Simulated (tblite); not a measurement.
# C$_{3}$H$_{9}$NO$_{2}$Si: saddle-point search

C$_{3}$H$_{9}$NO$_{2}$Si, computed with GFN2-xTB saddle search (eigenvector following) and harmonic vibrations, gas phase (tblite 0.8.0).

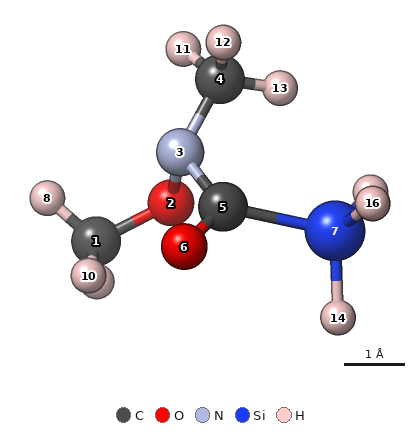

Fig. 1: The structure as given in the input (ball-and-stick view, seen at a tilt; atoms are numbered from 1 in the order of the input).

Input:
```
{"job": {"xc": "GFN2-xTB", "basis": "xTB", "kind": "saddle"}, "charge": 0, "multiplicity": 1}
C     -1.932681    -1.348405     0.240567
O     -0.965661    -0.637469    -0.495722
N     -0.571075     0.560031     0.209294
C     -0.391386     1.643039    -0.720586
C      0.609352     0.062824     0.882003
O      0.474163    -0.363564     1.999608
Si     2.300735    -0.210979     0.000194
H     -2.861171    -0.777635     0.325080
H     -2.100734    -2.265616    -0.320830
H     -1.561469    -1.587996     1.241814
H     -1.341145     1.810323    -1.226428
H     -0.134024     2.526098    -0.138506
H      0.385118     1.456847    -1.469827
H      2.618046    -1.613961     0.242486
H      2.235506     0.054601    -1.435135
H      3.236426     0.691862     0.665987
```

The first line tells a small driver script what to run in tblite; the rest is the geometry in Å.

Launched with:
```bash
OMP_NUM_THREADS=1 python <driver script> task.json out
```

Log:
```
step      E/eV     max force
  0    -645.42958   0.0200
  1    -645.43221   0.0410
  2    -645.43542   0.1020
  3    -645.43345   0.0273
  4    -645.43582   0.0367
  5    -645.43856   0.0495
  6    -645.44114   0.0311
  7    -645.44486   0.0639
  8    -645.44265   0.0197
  9    -645.44486   0.0266
 10    -645.44703   0.0318
 11    -645.44914   0.0220
 12    -645.45183   0.0425
 13    -645.45418   0.0535
 14    -645.45626   0.0516
 15    -645.45812   0.0831
 16    -645.45973   0.0313
 17    -645.46005   0.0248
 18    -645.46017   0.0105
 19    -645.46019   0.0100
 20    -645.46019   0.0033
lowest wavenumbers (cm-1): -65.8 69.4 107.3 128.7 173.7 182.4
```

Trajectory as extended XYZ (Å, eV, eV/Å), 12 frames, from step=0 to step=20:
```
16
Properties=species:S:1:pos:R:3:forces:R:3 step=0 energy=-645.42958
C    -1.9327   -1.3484    0.2406   -0.0030   0.0020  -0.0020
O    -0.9657   -0.6375   -0.4957   -0.0040   0.0030  -0.0020
N    -0.5711    0.5600    0.2093   -0.0010  -0.0010   0.0010
C    -0.3914    1.6430   -0.7206    0.0010  -0.0010   0.0020
C     0.6094    0.0628    0.8820   -0.0010  -0.0040   0.0020
O     0.4742   -0.3636    1.9996    0.0020  -0.0080   0.0010
Si    2.3007   -0.2110    0.0002    0.0000   0.0000  -0.0010
H    -2.8612   -0.7776    0.3251   -0.0020   0.0030   0.0020
H    -2.1007   -2.2656   -0.3208   -0.0050   0.0040  -0.0050
H    -1.5615   -1.5880    1.2418    0.0010  -0.0020  -0.0050
H    -1.3411    1.8103   -1.2264    0.0010   0.0010   0.0040
H    -0.1340    2.5261   -0.1385    0.0070  -0.0020   0.0010
H     0.3851    1.4568   -1.4698   -0.0020  -0.0080   0.0010
H     2.6180   -1.6140    0.2425    0.0110   0.0050   0.0160
H     2.2355    0.0546   -1.4351    0.0010  -0.0040  -0.0020
H     3.2364    0.6919    0.6660   -0.0040   0.0130  -0.0130
16
Properties=species:S:1:pos:R:3:forces:R:3 step=1 energy=-645.43221
C    -1.9136   -1.3566    0.2199    0.0010   0.0010  -0.0040
O    -0.9455   -0.6293   -0.4994   -0.0080   0.0070   0.0070
N    -0.5779    0.5690    0.2199    0.0060  -0.0140  -0.0030
C    -0.3908    1.6556   -0.7047    0.0000   0.0060   0.0020
C     0.6038    0.0765    0.8986   -0.0040  -0.0090   0.0250
O     0.4741   -0.3207    2.0273    0.0070   0.0050  -0.0310
Si    2.2796   -0.2293   -0.0028    0.0160   0.0010  -0.0070
H    -2.8459   -0.7923    0.3051    0.0000   0.0010  -0.0010
H    -2.0724   -2.2669   -0.3553   -0.0020   0.0070  -0.0010
H    -1.5494   -1.6072    1.2211   -0.0010  -0.0010  -0.0070
H    -1.3434    1.8425   -1.1989    0.0090   0.0000   0.0050
H    -0.1107    2.5303   -0.1201    0.0000  -0.0070  -0.0020
H     0.3742    1.4590   -1.4633   -0.0030   0.0000   0.0070
H     2.6160   -1.6171    0.3008    0.0050   0.0320   0.0060
H     2.1806   -0.0279   -1.4483   -0.0010  -0.0150   0.0330
H     3.2214    0.7144    0.6001   -0.0270  -0.0130  -0.0280
16
Properties=species:S:1:pos:R:3:forces:R:3 step=3 energy=-645.43345
C    -1.9063   -1.3601    0.2104    0.0010   0.0000  -0.0030
O    -0.9369   -0.6270   -0.5011   -0.0050   0.0040   0.0040
N    -0.5798    0.5706    0.2240    0.0050  -0.0090   0.0000
C    -0.3914    1.6598   -0.6978    0.0010   0.0030   0.0020
C     0.6034    0.0843    0.9062   -0.0030  -0.0080   0.0200
O     0.4785   -0.2948    2.0412    0.0040   0.0050  -0.0250
Si    2.2713   -0.2372   -0.0039    0.0090   0.0000  -0.0040
H    -2.8392   -0.7970    0.2966    0.0000   0.0010  -0.0010
H    -2.0630   -2.2664   -0.3717   -0.0010   0.0040  -0.0020
H    -1.5454   -1.6175    1.2110   -0.0010  -0.0010  -0.0050
H    -1.3449    1.8530   -1.1876    0.0060   0.0000   0.0030
H    -0.1042    2.5310   -0.1120   -0.0010  -0.0030   0.0010
H     0.3695    1.4609   -1.4599    0.0010   0.0010   0.0060
H     2.6141   -1.6176    0.3227    0.0060   0.0200   0.0070
H     2.1580   -0.0608   -1.4506   -0.0040  -0.0140   0.0180
H     3.2164    0.7188    0.5726   -0.0170  -0.0040  -0.0210
16
Properties=species:S:1:pos:R:3:forces:R:3 step=5 energy=-645.43856
C    -1.9085   -1.3596    0.1948   -0.0010   0.0000  -0.0010
O    -0.9362   -0.6209   -0.5068    0.0010   0.0000  -0.0010
N    -0.5792    0.5682    0.2315   -0.0030   0.0040  -0.0010
C    -0.3823    1.6650   -0.6796    0.0020   0.0000   0.0030
C     0.6027    0.0767    0.9133    0.0050   0.0050  -0.0170
O     0.4798   -0.2975    2.0491   -0.0040  -0.0120   0.0220
Si    2.2642   -0.2440   -0.0080    0.0340  -0.0050  -0.0110
H    -2.8397   -0.7946    0.2870    0.0000   0.0000  -0.0010
H    -2.0677   -2.2580   -0.3987   -0.0020   0.0030  -0.0030
H    -1.5497   -1.6306    1.1924   -0.0020  -0.0010  -0.0040
H    -1.3309    1.8626   -1.1768    0.0030   0.0000   0.0010
H    -0.0998    2.5312   -0.0844   -0.0010  -0.0010   0.0040
H     0.3860    1.4714   -1.4359    0.0040   0.0020   0.0050
H     2.6602   -1.5916    0.3921   -0.0020   0.0450  -0.0030
H     2.1110   -0.1540   -1.4599    0.0000  -0.0170   0.0370
H     3.1903    0.7756    0.4897   -0.0320  -0.0230  -0.0300
16
Properties=species:S:1:pos:R:3:forces:R:3 step=7 energy=-645.44486
C    -1.9049   -1.3600    0.1735    0.0010   0.0000  -0.0020
O    -0.9259   -0.6138   -0.5113   -0.0020   0.0010   0.0010
N    -0.5791    0.5678    0.2434    0.0010   0.0000  -0.0020
C    -0.3738    1.6740   -0.6547    0.0030   0.0030   0.0010
C     0.6031    0.0751    0.9265    0.0020   0.0010  -0.0020
O     0.4860   -0.2822    2.0680    0.0000  -0.0030   0.0030
Si    2.2504   -0.2586   -0.0160    0.0370  -0.0030  -0.0180
H    -2.8362   -0.7950    0.2644    0.0000   0.0000  -0.0020
H    -2.0604   -2.2511   -0.4317    0.0000   0.0030  -0.0030
H    -1.5554   -1.6431    1.1711   -0.0010  -0.0010  -0.0040
H    -1.3132    1.8664   -1.1713    0.0090   0.0000   0.0030
H    -0.1128    2.5380   -0.0461   -0.0030  -0.0050   0.0000
H     0.4139    1.4938   -1.3951   -0.0030   0.0030   0.0120
H     2.7027   -1.5616    0.4647   -0.0060   0.0520  -0.0090
H     2.0474   -0.2723   -1.4653    0.0030  -0.0140   0.0550
H     3.1581    0.8224    0.3798   -0.0410  -0.0380  -0.0310
16
Properties=species:S:1:pos:R:3:forces:R:3 step=9 energy=-645.44486
C    -1.9035   -1.3603    0.1738    0.0000   0.0000  -0.0020
O    -0.9249   -0.6139   -0.5112    0.0000   0.0010   0.0000
N    -0.5793    0.5682    0.2432    0.0010   0.0000   0.0000
C    -0.3748    1.6744   -0.6551    0.0020   0.0020   0.0020
C     0.6034    0.0771    0.9268    0.0010  -0.0010   0.0010
O     0.4873   -0.2774    2.0692    0.0000  -0.0010   0.0020
Si    2.2498   -0.2598   -0.0163    0.0110  -0.0020  -0.0060
H    -2.8349   -0.7954    0.2650    0.0000   0.0000  -0.0020
H    -2.0591   -2.2513   -0.4315    0.0000   0.0020  -0.0030
H    -1.5537   -1.6434    1.1712   -0.0010  -0.0010  -0.0030
H    -1.3133    1.8639   -1.1742    0.0060   0.0000   0.0020
H    -0.1179    2.5395   -0.0464   -0.0020  -0.0030   0.0020
H     0.4152    1.4959   -1.3933    0.0000   0.0030   0.0080
H     2.6980   -1.5637    0.4603    0.0030   0.0200   0.0030
H     2.0483   -0.2693   -1.4638   -0.0040  -0.0150   0.0170
H     3.1595    0.8155    0.3822   -0.0160  -0.0070  -0.0200
16
Properties=species:S:1:pos:R:3:forces:R:3 step=10 energy=-645.44703
C    -1.9048   -1.3594    0.1682    0.0000   0.0000  -0.0020
O    -0.9248   -0.6112   -0.5128    0.0000   0.0010   0.0000
N    -0.5788    0.5676    0.2466    0.0000   0.0000   0.0000
C    -0.3703    1.6764   -0.6475    0.0020   0.0010   0.0020
C     0.6031    0.0732    0.9296    0.0010   0.0000  -0.0010
O     0.4870   -0.2822    2.0717    0.0000  -0.0020   0.0030
Si    2.2468   -0.2621   -0.0186    0.0160  -0.0030  -0.0070
H    -2.8358   -0.7941    0.2604    0.0000   0.0000  -0.0020
H    -2.0603   -2.2481   -0.4405    0.0000   0.0020  -0.0030
H    -1.5566   -1.6464    1.1650   -0.0010  -0.0010  -0.0030
H    -1.3050    1.8646   -1.1737    0.0040   0.0010   0.0020
H    -0.1206    2.5406   -0.0348   -0.0010  -0.0010   0.0030
H     0.4263    1.5017   -1.3796    0.0020   0.0020   0.0060
H     2.7179   -1.5483    0.4843    0.0010   0.0270   0.0000
H     2.0300   -0.3073   -1.4635   -0.0020  -0.0140   0.0230
H     3.1459    0.8350    0.3453   -0.0200  -0.0130  -0.0210
16
Properties=species:S:1:pos:R:3:forces:R:3 step=12 energy=-645.45183
C    -1.9051   -1.3583    0.1524    0.0000   0.0000  -0.0020
O    -0.9205   -0.6053   -0.5165   -0.0010   0.0010   0.0010
N    -0.5780    0.5661    0.2557    0.0010  -0.0010   0.0000
C    -0.3613    1.6818   -0.6279    0.0020   0.0010   0.0020
C     0.6034    0.0685    0.9389    0.0010   0.0000   0.0010
O     0.4905   -0.2794    2.0832    0.0010   0.0000   0.0000
Si    2.2377   -0.2707   -0.0247    0.0240  -0.0030  -0.0110
H    -2.8358   -0.7924    0.2451    0.0000   0.0000  -0.0020
H    -2.0591   -2.2409   -0.4656    0.0000   0.0020  -0.0030
H    -1.5628   -1.6556    1.1482   -0.0020  -0.0010  -0.0040
H    -1.2872    1.8667   -1.1707    0.0050   0.0010   0.0030
H    -0.1291    2.5441   -0.0055   -0.0010  -0.0030   0.0010
H     0.4507    1.5166   -1.3458   -0.0010   0.0010   0.0070
H     2.7600   -1.5117    0.5387   -0.0040   0.0350  -0.0070
H     1.9837   -0.4010   -1.4589    0.0020  -0.0100   0.0350
H     3.1130    0.8714    0.2533   -0.0270  -0.0260  -0.0200
16
Properties=species:S:1:pos:R:3:forces:R:3 step=14 energy=-645.45626
C    -1.9110   -1.3555    0.1355    0.0010   0.0000  -0.0020
O    -0.9194   -0.5996   -0.5199   -0.0010   0.0000   0.0010
N    -0.5761    0.5623    0.2660    0.0010  -0.0010  -0.0010
C    -0.3492    1.6846   -0.6068    0.0010   0.0010   0.0010
C     0.6042    0.0587    0.9480    0.0020   0.0010   0.0000
O     0.4930   -0.2894    2.0920    0.0000  -0.0010  -0.0010
Si    2.2314   -0.2748   -0.0301    0.0320  -0.0040  -0.0130
H    -2.8393   -0.7862    0.2303    0.0000   0.0000  -0.0010
H    -2.0664   -2.2297   -0.4940    0.0000   0.0030  -0.0010
H    -1.5752   -1.6666    1.1293   -0.0020   0.0000  -0.0040
H    -1.2669    1.8712   -1.1625    0.0030   0.0010   0.0030
H    -0.1280    2.5432    0.0247    0.0000  -0.0020   0.0010
H     0.4743    1.5250   -1.3133   -0.0030   0.0010   0.0030
H     2.8183   -1.4544    0.5984   -0.0110   0.0420  -0.0160
H     1.9410   -0.5049   -1.4452    0.0080  -0.0020   0.0450
H     3.0690    0.9161    0.1477   -0.0310  -0.0380  -0.0160
16
Properties=species:S:1:pos:R:3:forces:R:3 step=16 energy=-645.45973
C    -1.9224   -1.3524    0.1051    0.0010   0.0000   0.0000
O    -0.9121   -0.5985   -0.5237   -0.0020  -0.0010   0.0020
N    -0.5715    0.5503    0.2806    0.0000  -0.0010   0.0000
C    -0.3407    1.6834   -0.5782   -0.0010   0.0060  -0.0020
C     0.6126    0.0521    0.9625    0.0010  -0.0010   0.0030
O     0.5111   -0.2761    2.1129    0.0000   0.0010  -0.0040
Si    2.2300   -0.2805   -0.0326    0.0210  -0.0040  -0.0070
H    -2.8442   -0.7723    0.1978    0.0010   0.0000   0.0000
H    -2.0815   -2.2124   -0.5430    0.0010   0.0020   0.0000
H    -1.6047   -1.6867    1.0971   -0.0010   0.0010  -0.0040
H    -1.2635    1.8927   -1.1175    0.0090  -0.0010   0.0060
H    -0.0961    2.5290    0.0625   -0.0020  -0.0070  -0.0060
H     0.4698    1.5196   -1.2991   -0.0060   0.0030   0.0060
H     2.8999   -1.3661    0.6752   -0.0110   0.0250  -0.0150
H     1.9026   -0.6419   -1.4104    0.0070   0.0030   0.0260
H     3.0106    0.9600    0.0108   -0.0170  -0.0260  -0.0040
16
Properties=species:S:1:pos:R:3:forces:R:3 step=18 energy=-645.46017
C    -1.9279   -1.3504    0.0939    0.0000   0.0000   0.0000
O    -0.9102   -0.5985   -0.5250   -0.0010   0.0000   0.0010
N    -0.5693    0.5453    0.2857    0.0000   0.0000   0.0000
C    -0.3382    1.6824   -0.5680   -0.0010   0.0060  -0.0020
C     0.6161    0.0483    0.9668    0.0000   0.0000   0.0010
O     0.5174   -0.2756    2.1184    0.0000   0.0000  -0.0010
Si    2.2317   -0.2817   -0.0327    0.0050  -0.0020  -0.0010
H    -2.8464   -0.7650    0.1871    0.0000   0.0000   0.0000
H    -2.0900   -2.2041   -0.5615    0.0000   0.0000   0.0000
H    -1.6168   -1.6943    1.0845    0.0000   0.0000  -0.0010
H    -1.2644    1.9017   -1.0976    0.0090  -0.0020   0.0050
H    -0.0816    2.5223    0.0755   -0.0020  -0.0070  -0.0070
H     0.4644    1.5166   -1.2972   -0.0060   0.0030   0.0050
H     2.9327   -1.3265    0.7032   -0.0030   0.0060  -0.0040
H     1.8958   -0.6943   -1.3927    0.0020   0.0010   0.0060
H     2.9867    0.9740   -0.0406   -0.0040  -0.0060  -0.0010
16
Properties=species:S:1:pos:R:3:forces:R:3 step=20 energy=-645.46019
C    -1.9286   -1.3498    0.0916    0.0000   0.0000   0.0000
O    -0.9099   -0.5979   -0.5256    0.0000   0.0000   0.0000
N    -0.5689    0.5447    0.2868    0.0000   0.0000   0.0000
C    -0.3376    1.6829   -0.5654    0.0000   0.0020  -0.0010
C     0.6166    0.0473    0.9676    0.0000   0.0000   0.0000
O     0.5182   -0.2765    2.1192    0.0000   0.0000   0.0000
Si    2.2316   -0.2826   -0.0330    0.0000   0.0000   0.0000
H    -2.8464   -0.7635    0.1857    0.0000   0.0000   0.0000
H    -2.0914   -2.2020   -0.5655    0.0000   0.0000   0.0000
H    -1.6182   -1.6960    1.0817    0.0000   0.0000   0.0000
H    -1.2634    1.9024   -1.0952    0.0030  -0.0010   0.0010
H    -0.0816    2.5220    0.0789   -0.0010  -0.0020  -0.0020
H     0.4653    1.5181   -1.2943   -0.0020   0.0010   0.0010
H     2.9396   -1.3173    0.7096    0.0000   0.0000   0.0000
H     1.8938   -0.7077   -1.3883    0.0000   0.0000  -0.0010
H     2.9809    0.9760   -0.0537    0.0000   0.0010   0.0000
```

Results in brief:

```csv
quantity,value
outcome,converged
total energy,−645.4602 eV
point group,C1
hardware,"1 CPU thread, shared host"
wall time,6.9 s
peak memory,0.2 GiB
```

Hardware used: one thread of AMD EPYC 7B13. The machine was shared with other jobs.
